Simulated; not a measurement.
**LaTl: a trial structure relaxed**

Aim: relax a trial structure of LaTl and see where it ends.

Method: DFT PBE, scalar-relativistic, plane waves, PAW.

## (1) Starting point

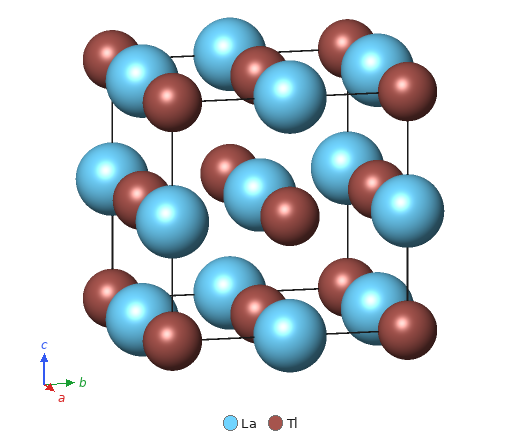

The starting structure, seen slightly off an axis (lanthanum blue, thallium brown). Atoms on the faces are drawn again on the opposite ones. The cell drawn here is the conventional one.

As a file:

```xyz
2
Lattice="0.0000 3.2091 3.2091 3.2091 0.0000 3.2091 3.2091 3.2091 0.0000" Properties=species:S:1:pos:R:3 pbc="T T T"
La    3.2091    3.2091    3.2091
Tl    0.0000    0.0000    0.0000
```

Recipe of the guess: species swapped into a database cell of TbSb (Fm-3m, No. 225), with La on the Tb sites and Tl on the Sb sites. The dimensions are guesses.

## (2) Probe: one point on a coarse mesh

Input file input.yaml:

```yaml
crystal:
  lattice:
    - [0.0, 3.20907623, 3.20907623]
    - [3.20907623, 0.0, 3.20907623]
    - [3.20907623, 3.20907623, 0.0]
  atoms:
    - { symbol: La, position: [0.5, 0.5, 0.5] }
    - { symbol: Tl, position: [0.0, 0.0, 0.0] }
basis:
  ecutwfc: 420
kpoints:
  mp_grid: { grid: [6, 6, 6] }
hamiltonian:
  xc: pbe
scf:
  occupations: { method: gaussian, width: 0.1 }
  lower_state_search: "off"
output:
  forces: true
  stress: true
  eigenvalues: true
```

Launch:

```console
> dft run input.yaml --threads 1 --pin off --max-ram 2048MiB --backend cpu --events-out ev --progress --plain --runs-dir out
```

What it wrote:

```text
[... 31 lines left out ...]
SCF 1 converged in 6 iterations: F = -17694.404994 eV  dr2 = 1.19e-8
SCF converged after 6 iterations
Free energy (F): -17694.404994 eV
Harris-Foulkes:  -17694.404994 eV  (|F-HF|=3.87e-9)
Internal energy: -17694.381101 eV  (E = F + TS)
E sigma→0 (E₀):  -17694.393048 eV
Entropy (-TS):   -0.023893 eV (-11.947 meV/atom)
Fermi energy:    10.264032 eV
--- Per-component energies (eV) ---
  E_band       = -45.017629
  E_kinetic    = 527.817486
  E_local      = -1325.285784  (includes V_loc(G=0)·N_el)
  E_nonlocal   = 410.947172
  E_hartree    = 484.298531
  E_xc         = -370.494233
  E_vxc        = -290.491636  (∫ρ·V_xc dr)
  E_paw        = -15580.499094  (= ΣΔE_a)
  E_vpaw       = -336.600668  (= ΣTr[D̂ρ^β])
  E_aug_tail   = 0.000033  (compensation charges beyond the density's cutoff)
  E_ewald      = -1841.165212
  E_smearing   = -0.023893  (= −TS)
  E_closure    = -0.000000  (closes the sum)
  Σ components = -17694.404994   (vs F -17694.404994, Δ=0.00e0)
--- Forces (eV/Å), atoms counted from 1 ---
  atom   1  La     0.00000000    -0.00000000     0.00000000
  atom   2  Tl    -0.00000000     0.00000000     0.00000000
  max |Σ_I F_I| component: 5.85e-30 eV/Å
--- Stress (GPa, compression-positive) ---
        5.016980      -0.000000      -0.000000
       -0.000000       5.016980      -0.000000
       -0.000000      -0.000000       5.016980
  P = ⅓ Tr σ = 5.0170 GPa (50.170 kbar)
--- Band table (eV; the first three rows and the last of 16) ---
  k-point 0: bands = ["-22.4194", "-6.0203", "-6.0203", "-6.0203", "-1.1604", "-1.1604", "-1.0186", "-1.0186", "-1.0186", "2.9120", "11.6185", "11.6185", "11.6185", "11.9526", "11.9526", "11.9526"]
  k-point 1: bands = ["-22.4140", "-6.1149", "-6.0495", "-6.0495", "-1.0994", "-1.0994", "-1.0045", "-1.0024", "-1.0024", "3.2896", "10.5447", "11.0908", "11.0908", "11.7917", "12.0599", "12.0599"]
  k-point 2: bands = ["-22.4032", "-6.2939", "-6.1062", "-6.1062", "-0.9814", "-0.9814", "-0.9748", "-0.9654", "-0.9654", "4.2073", "8.7910", "10.2085", "10.2085", "11.8749", "12.1303", "12.1303"]
  k-point 15: bands = ["-22.3933", "-6.2434", "-6.1796", "-6.1654", "-1.0991", "-1.0182", "-1.0145", "-0.9469", "-0.9212", "4.1331", "9.9480", "10.0747", "10.2237", "11.8699", "12.1036", "12.1901"]
```

Wall time 1.3 s (1 thread of Arm Neoverse V1, shared host); peak memory 0.32 GiB.

Read-out: pressure 5.0 GPa, largest force 0.00 eV/Å, gap on this mesh none (metal). A guess like this is first relaxed loosely on the coarse mesh.

## (3) A loose first relaxation

Changes to input.yaml since step 2:

```diff
@@ -21 +21,6 @@
   eigenvalues: true
+relax:
+  adjacent_minimum: "off"
+  f_tol: 0.04
+  max_steps: 70
+  cell: { stress_tol: 0.4 }
```

Launch:

```console
> dft run input.yaml --threads 1 --pin off --max-ram 2048MiB --backend cpu --events-out ev --progress --plain --runs-dir out
```

What it wrote:

```text
Warning: RAYON_NUM_THREADS=1 ignored (pool sized by the plan → 1); use --threads N
Engine: dft, aarch64-unknown-linux-gnu
Pseudopotentials: kind: paw
Pseudopotential: La, paw, valence charge 11, recommended cutoff 420 eV (normal), La.paw
Pseudopotential: Tl, paw, valence charge 13, recommended cutoff 420 eV (normal), Tl.paw
Functional definition: PBE
  parameter kappa = 0.804
  parameter beta = 0.06672455060314922
  exchange = pbe_x(kappa = kappa, mu = beta*pi^2/3)
  correlation = pbe_c(beta = beta)
Crystal: 2 atoms, lattice volume = 66.095 Å³
Basis set: ecut = 420 eV, 1291 PW (Γ), exchange–correlation on 64×64×64 points (8 copies of the dense FFT grid, shifted against one another)
Bands: 16, of which v1, the nominal top of the filled ones, is band 12 counted from 1 (11 counted from 0)
Symmetry: 48 space group operations
Space group: Fm-3m (ITA 225), of the structure as read, at distance tolerance 4.0e-5 Å
k-points: 16 of 216
Non-local potential: La, projectors of the file, l = 0: 3, l = 1: 2, l = 2: 2, l = 3: 3
Non-local potential: Tl, projectors of the file, l = 0: 2, l = 1: 2, l = 2: 2, l = 3: 1
PAW form: soft (Blöchl's): semilocal exchange-correlation on the pseudo side does not see the compensation charge
PAW one-centre angular grid: La, 590 points (default); XC on 64 Gauss nodes
PAW one-centre angular grid: Tl, 590 points (default); XC on 64 Gauss nodes
Initial density: superposition of atomic densities (neutral atoms: chi_scale 0, normalization atom), corrected by the library's trained network
Initial wavefunctions: pseudopotential atomic-orbital guess
Functional: x = pbe(κ = 0.804, μ = 0.2195149727645171), c = pbe(β = 0.06672455060314922)
SCF iter   1: F=—  HF=-17694.405227 eV  |F-HF|=—  |Δ(HF+E_count)|=         —  Δρ=1.94e-3  dr2=2.72e-3  ethr=1.77e-3  ⟨swp⟩=4.2  Hψ=1088  notcnv=0
preconditioner: auto → Kerker (q_TF=auto, 2.304 Å⁻¹)  [metal: Δε(μ)=0.051 eV  Ē_g=11.726 eV  σ=0.100 eV  W_gap=0.28  n_scr=14 (ndim 8)  ℏωp=21.4 eV  f_vac=0.000  D(μ)=4.74/eV (n_scr^D=58)]
SCF iter   2: F=—  HF=-17694.404959 eV  |F-HF|=—  |Δ(HF+E_count)|=   2.68e-4  Δρ=1.13e-3  dr2=1.06e-3  ethr=1.13e-5  ⟨swp⟩=2.1  Hψ=555  notcnv=0
SCF iter   3: F=—  HF=-17694.405007 eV  |F-HF|=—  |Δ(HF+E_count)|=   4.77e-5  Δρ=3.41e-4  dr2=1.35e-4  ethr=4.40e-6  ⟨swp⟩=2.4  Hψ=391  notcnv=0
SCF iter   4: F=—  HF=-17694.405004 eV  |F-HF|=—  |Δ(HF+E_count)|=   2.49e-6  Δρ=6.84e-5  dr2=4.86e-6  ethr=5.64e-7  ⟨swp⟩=2.4  Hψ=351  notcnv=0
SCF iter   5: F=—  HF=-17694.404994 eV  |F-HF|=—  |Δ(HF+E_count)|=   1.02e-5  Δρ=1.94e-5  dr2=2.12e-7  ethr=2.03e-8  ⟨swp⟩=2.3  Hψ=440  notcnv=0
SCF iter   6: F=-17694.404994 eV  HF=-17694.404994 eV  |F-HF|=3.87e-9  |Δ(HF+E_count)|=   1.65e-7  Δρ=4.19e-6  dr2=1.19e-8  ethr=4.17e-10  ⟨swp⟩=6.2  Hψ=1194  notcnv=0
SCF 1 converged in 6 iterations: F = -17694.404994 eV  dr2 = 1.19e-8
relax step   1: F+E_penalty+E_count = -17694.40499418 eV  Δ(F+E_penalty+E_count) = +0.000e0 eV  max|allowed force component| = 1.055e-29 eV/Å  Δτ_max = 0.0000 Å  P = +5.017 GPa  Ω = 66.095 Å³  (6 SCF iters, dr2 threshold 1.00e-7 eV, accepted)
Crystal: 2 atoms, lattice volume = 76.437 Å³
Basis set: ecut = 420 eV, 1459 PW (Γ), exchange–correlation on 64×64×64 points (8 copies of the dense FFT grid, shifted against one another)
Initial density: handed on by an earlier stage of this run
Initial wavefunctions: those handed on with the density
iter 1 solved again at ethr=2.88e-4 eV; its pass at ethr=3.10e-3 eV (dr2=6.92e-2 eV) is discarded
SCF iter   1: F=—  HF=-17694.513989 eV  |F-HF|=—  |Δ(HF+E_count)|=         —  Δρ=6.30e-3  dr2=7.06e-2  ethr=2.88e-4  ⟨swp⟩=1.0  Hψ=2239  notcnv=0
preconditioner: auto → Kerker (q_TF=auto, 2.249 Å⁻¹)  [metal: Δε(μ)=0.102 eV  Ē_g=11.523 eV  σ=0.100 eV  W_gap=0.46  n_scr=14 (ndim 8)  ℏωp=19.9 eV  f_vac=0.000  D(μ)=5.71/eV (n_scr^D=58)]
SCF iter   2: F=—  HF=-17694.495410 eV  |F-HF|=—  |Δ(HF+E_count)|=   1.86e-2  Δρ=3.51e-3  dr2=2.19e-2  ethr=2.88e-4  ⟨swp⟩=2.6  Hψ=359  notcnv=0
SCF iter   3: F=—  HF=-17694.486997 eV  |F-HF|=—  |Δ(HF+E_count)|=   8.41e-3  Δρ=6.82e-4  dr2=7.10e-4  ethr=9.13e-5  ⟨swp⟩=2.0  Hψ=387  notcnv=0
SCF iter   4: F=—  HF=-17694.486787 eV  |F-HF|=—  |Δ(HF+E_count)|=   2.10e-4  Δρ=1.18e-4  dr2=8.71e-6  ethr=2.96e-6  ⟨swp⟩=2.2  Hψ=454  notcnv=0
SCF iter   5: F=—  HF=-17694.486811 eV  |F-HF|=—  |Δ(HF+E_count)|=   2.35e-5  Δρ=2.56e-5  dr2=5.48e-7  ethr=3.63e-8  ⟨swp⟩=2.9  Hψ=452  notcnv=0
SCF iter   6: F=-17694.486811 eV  HF=-17694.486811 eV  |F-HF|=3.93e-9  |Δ(HF+E_count)|=   2.70e-7  Δρ=4.43e-6  dr2=2.02e-8  ethr=8.33e-10  ⟨swp⟩=7.5  Hψ=1399  notcnv=0
SCF 2 converged in 6 iterations: F = -17694.486811 eV  dr2 = 2.02e-8
relax step   2: F+E_penalty+E_count = -17694.48681113 eV  Δ(F+E_penalty+E_count) = -8.182e-2 eV  max|allowed force component| = 2.334e-30 eV/Å  Δτ_max = 0.0000 Å  P = -1.597 GPa  Ω = 76.437 Å³  energy of the carried Pulay correction = -1.369e-3 eV  (6 SCF iters, dr2 threshold 2.00e-7 eV, accepted)
Crystal: 2 atoms, lattice volume = 73.655 Å³
iter 1 solved again at ethr=1.60e-5 eV; its pass at ethr=3.10e-3 eV (dr2=3.84e-3 eV) is discarded
SCF iter   1: F=—  HF=-17694.505287 eV  |F-HF|=—  |Δ(HF+E_count)|=         —  Δρ=1.50e-3  dr2=3.65e-3  ethr=1.60e-5  ⟨swp⟩=1.2  Hψ=2073  notcnv=0
preconditioner: auto → Kerker (q_TF=auto, 2.263 Å⁻¹)  [metal: Δε(μ)=0.115 eV  Ē_g=11.355 eV  σ=0.100 eV  W_gap=0.46  n_scr=14 (ndim 8)  ℏωp=20.3 eV  f_vac=0.000  D(μ)=5.23/eV (n_scr^D=58)]
SCF iter   2: F=—  HF=-17694.504319 eV  |F-HF|=—  |Δ(HF+E_count)|=   9.68e-4  Δρ=8.25e-4  dr2=1.11e-3  ethr=1.52e-5  ⟨swp⟩=2.7  Hψ=370  notcnv=0
SCF iter   3: F=—  HF=-17694.503892 eV  |F-HF|=—  |Δ(HF+E_count)|=   4.27e-4  Δρ=1.59e-4  dr2=3.71e-5  ethr=4.62e-6  ⟨swp⟩=2.0  Hψ=381  notcnv=0
SCF iter   4: F=—  HF=-17694.503890 eV  |F-HF|=—  |Δ(HF+E_count)|=   2.41e-6  Δρ=2.77e-5  dr2=4.87e-7  ethr=1.55e-7  ⟨swp⟩=2.7  Hψ=450  notcnv=0
SCF iter   5: F=-17694.503890 eV  HF=-17694.503890 eV  |F-HF|=1.36e-8  |Δ(HF+E_count)|=   1.45e-7  Δρ=6.42e-6  dr2=3.15e-8  ethr=8.33e-10  ⟨swp⟩=7.2  Hψ=1427  notcnv=0
SCF 3 converged in 5 iterations: F = -17694.503890 eV  dr2 = 3.15e-8
relax step   3: F+E_penalty+E_count = -17694.50389012 eV  Δ(F+E_penalty+E_count) = -1.708e-2 eV  max|allowed force component| = 1.742e-29 eV/Å  Δτ_max = 0.0000 Å  P = -0.284 GPa  Ω = 73.655 Å³  energy of the carried Pulay correction = -1.021e-3 eV  (5 SCF iters, dr2 threshold 2.00e-7 eV, accepted)
Initial wavefunctions: pseudopotential atomic-orbital guess (no wavefunctions were taken with the density)
iter 1 solved again at ethr=6.46e-8 eV; its pass at ethr=3.10e-3 eV (dr2=1.55e-5 eV) is discarded
SCF iter   1: F=—  HF=-17694.504720 eV  |F-HF|=—  |Δ(HF+E_count)|=         —  Δρ=1.16e-4  dr2=2.03e-6  ethr=6.46e-8  ⟨swp⟩=3.3  Hψ=1902  notcnv=0
preconditioner: auto → Kerker (q_TF=auto, 2.263 Å⁻¹)  [metal: Δε(μ)=0.114 eV  Ē_g=11.399 eV  σ=0.100 eV  W_gap=0.46  n_scr=14 (ndim 8)  ℏωp=20.3 eV  f_vac=0.000  D(μ)=5.28/eV (n_scr^D=58)]
SCF iter   2: F=—  HF=-17694.504745 eV  |F-HF|=—  |Δ(HF+E_count)|=   2.56e-5  Δρ=5.84e-5  dr2=3.92e-7  ethr=8.45e-9  ⟨swp⟩=2.0  Hψ=336  notcnv=0
SCF iter   3: F=—  HF=-17694.504747 eV  |F-HF|=—  |Δ(HF+E_count)|=   2.07e-6  Δρ=1.17e-5  dr2=2.51e-8  ethr=1.63e-9  ⟨swp⟩=2.1  Hψ=376  notcnv=0
SCF iter   4: F=-17694.504747 eV  HF=-17694.504747 eV  |F-HF|=7.64e-11  |Δ(HF+E_count)|=   6.58e-8  Δρ=7.93e-7  dr2=5.11e-10  ethr=5.33e-12  ⟨swp⟩=3.8  Hψ=1138  notcnv=0
SCF 4 converged in 4 iterations: F = -17694.504747 eV  dr2 = 5.11e-10
relax step   4: F+E_penalty+E_count = -17694.50474736 eV  Δ(F+E_penalty+E_count) = -8.572e-4 eV  max|allowed force component| = 1.696e-29 eV/Å  Δτ_max = 0.0000 Å  P = -0.290 GPa  Ω = 73.655 Å³  stress off target by 2.90e-1 GPa  SCF on the basis re-selected at this cell (its energy is not comparable with the rows above)  (4 SCF iters)
basis re-selected at this cell: Δ(F+E_penalty+E_count) = -8.572e-4 eV, ΔP = -0.005 GPa vs the last step (what re-selecting the basis moved, of the pressure what is left beyond the Pulay correction that the steps carried, after the strain that the cell walked since its last selection, with what the two solves' SCF thresholds leave and, on support functions, any second-order correction that the steps lacked; it is no measure of the basis error at this ecutwfc). This SCF's stress stands 2.90e-1 GPa from its target on what of the cell is left free (relax.cell.stress_tol is 4.00e-1 GPa) and its largest allowed force component is 1.70e-29 eV/Å (relax.f_tol is 4.00e-2 eV/Å): within both
SCF converged after 4 iterations
Free energy (F): -17694.504747 eV
Harris-Foulkes:  -17694.504747 eV  (|F-HF|=7.64e-11)
Internal energy: -17694.478339 eV  (E = F + TS)
E sigma→0 (E₀):  -17694.491543 eV
Entropy (-TS):   -0.026408 eV (-13.204 meV/atom)
Fermi energy:    8.954306 eV
--- Per-component energies (eV) ---
  E_band       = -77.247422
  E_kinetic    = 524.334947
  E_local      = -1421.531372  (includes V_loc(G=0)·N_el)
  E_nonlocal   = 411.079286
  E_hartree    = 517.036184
  E_xc         = -368.656184
  E_vxc        = -288.023058  (∫ρ·V_xc dr)
  E_paw        = -15580.852158  (= ΣΔE_a)
  E_vpaw       = -337.179243  (= ΣTr[D̂ρ^β])
  E_aug_tail   = 0.000034  (compensation charges beyond the density's cutoff)
  E_ewald      = -1775.889076
  E_smearing   = -0.026408  (= −TS)
  E_closure    = -0.000000  (closes the sum)
  Σ components = -17694.504747   (vs F -17694.504747, Δ=0.00e0)
--- Forces (eV/Å), atoms counted from 1 ---
  atom   1  La     0.00000000    -0.00000000     0.00000000
  atom   2  Tl    -0.00000000     0.00000000     0.00000000
  max |Σ_I F_I| component: 2.50e-29 eV/Å
--- Stress (GPa, compression-positive) ---
       -0.289859      -0.000000      -0.000000
       -0.000000      -0.289859      -0.000000
       -0.000000      -0.000000      -0.289859
  P = ⅓ Tr σ = -0.2899 GPa (-2.899 kbar)
--- Band table (eV; the first three rows and the last of 16) ---
  k-point 0: bands = ["-24.0530", "-7.6345", "-7.6345", "-7.6345", "-2.3187", "-2.3187", "-2.2043", "-2.2043", "-2.2043", "1.8764", "10.0921", "10.0921", "10.0921", "10.3794", "10.5025", "10.5025"]
  k-point 1: bands = ["-24.0500", "-7.6927", "-7.6506", "-7.6506", "-2.2818", "-2.2818", "-2.1959", "-2.1936", "-2.1936", "2.1862", "9.1857", "9.6890", "9.6890", "10.2654", "10.5004", "10.5004"]
  k-point 2: bands = ["-24.0440", "-7.8050", "-7.6823", "-7.6823", "-2.2074", "-2.2074", "-2.1781", "-2.1722", "-2.1722", "2.9413", "7.5656", "8.9342", "8.9342", "10.3183", "10.5012", "10.5012"]
  k-point 15: bands = ["-24.0383", "-7.7786", "-7.7316", "-7.7283", "-2.2826", "-2.2274", "-2.2046", "-2.1558", "-2.1370", "2.9708", "8.5653", "8.7683", "8.8757", "10.3023", "10.4779", "10.5389"]
--- Relaxed structure (3 steps of the walk, 3 accepted, 1 SCFs on fresh bases) ---
  F+E_penalty+E_count = -17694.50474736 eV   max|allowed force component| = 1.696e-29 eV/Å   (the final SCF, on the basis selected at the relaxed cell)
  cell:  # Å, volume = 73.6548 Å³
    - [1.671918948293865e-33, 3.3270318490040047, 3.3270318490040047]
    - [3.3270318490040047, 3.184607520559742e-34, 3.3270318490040047]
    - [3.3270318490040047, 3.3270318490040047, 4.617680904811627e-34]
  atoms:
    - { symbol: La, position: [0.49999999999999994, 0.49999999999999994, 0.49999999999999994] }
    - { symbol: Tl, position: [-6.251571734712539e-36, 1.2503143469433182e-35, 1.2503143469430055e-35] }
```

Run time: 5.9 s. Hardware: 1 thread of Arm Neoverse V1, shared host; peak memory 0.34 GiB.

Relaxation path:

| step | E - E(step 1) (eV/cell) | largest force component (eV/Å) | pressure (GPa) | volume (Å³) |
| --- | --- | --- | --- | --- |
| 1 | 0.0000 | 0.0000 | 5.02 | 66.10 |
| 2 | -0.0818 | 0.0000 | -1.60 | 76.44 |
| 3 | -0.0989 | 0.0000 | -0.28 | 73.65 |
| 4 | -0.0998 | 0.0000 | -0.29 | 73.65 |

Step 1 is the start. Step 4 repeats the geometry before it on a plane-wave basis chosen anew for that cell, so its energy need not be comparable with the rows above.

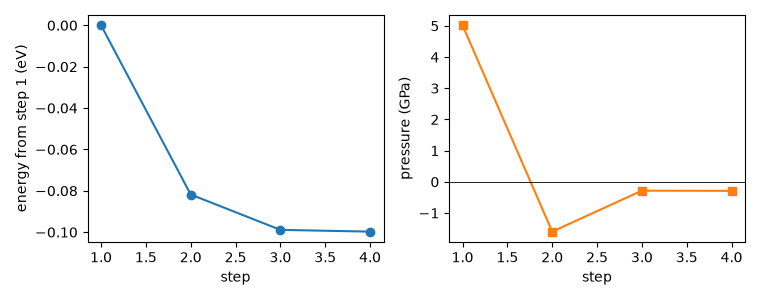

Energy and pressure along the relaxation.

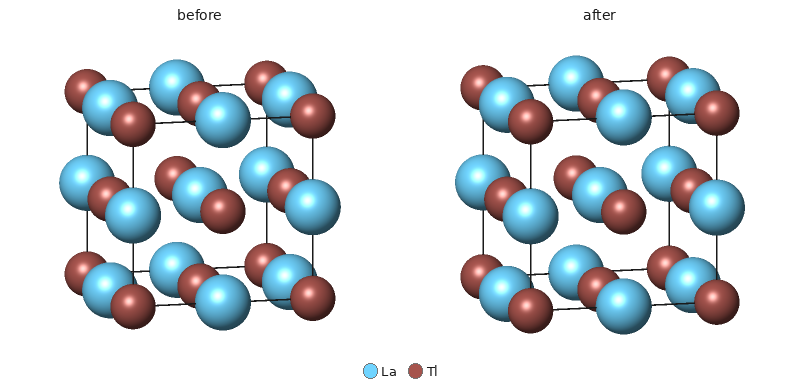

Before and after, at one scale.

Lengths and angles in the start's conventional setting:

|  | before | after | change |
| --- | --- | --- | --- |
| a (Å) | 6.418 | 6.654 | +3.7 % |
| b (Å) | 6.418 | 6.654 | +3.7 % |
| c (Å) | 6.418 | 6.654 | +3.7 % |
| volume (Å³/atom) | 33.05 | 36.83 | +11.4 % |
| shortest distance (Å) | 3.209 | 3.327 | +3.7 % |
| space group (0.01 Å) | Fm-3m | Fm-3m | same |

Forces and stress were held to the start's 48 operations: a distortion of lower symmetry was not tested.

[end of part 1 of 2]
